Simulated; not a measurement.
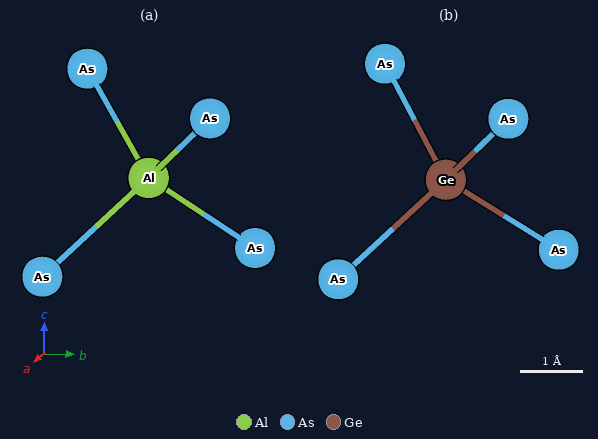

Left: perfect AlAs. Right: the same region with one point defect, after relaxing the atoms in a supercell of 64 sites. A ball-and-stick model of the atoms within 3.3 Å of one point, seen slightly off an axis.

Level of theory: DFT, PBEsol, PAW, plane waves. (plane-wave cutoff 420 eV; k-point mesh 1 × 1 × 1; mesh shifted by (0.25, 0.25, 0.25); collinear spin) Fermi-Dirac smearing of 0.01 eV. The axes drawn are those of the host's conventional cell.

### What kind of defect was made?

An aluminium atom is replaced by germanium.

The charge state of the cell is 0.

### What does the relaxation do around it?

In the host the Al atom has 4 As at 2.46 Å; the Ge atom ends with 4 As at 2.51 Å. Of the host's atoms, an arsenic atom moves furthest from its site, by 0.09 Å. The Ge atom itself moves 0.07 Å from where it was put. The cell's net moment is 1.00 μB.

The PBEsol relaxation behind this (64 atoms in its input) took 9.9 s of wall time on one NVIDIA GB300 GPU, with 8 threads of Arm Neoverse V2. The machine was shared with other jobs. The program was a development build.
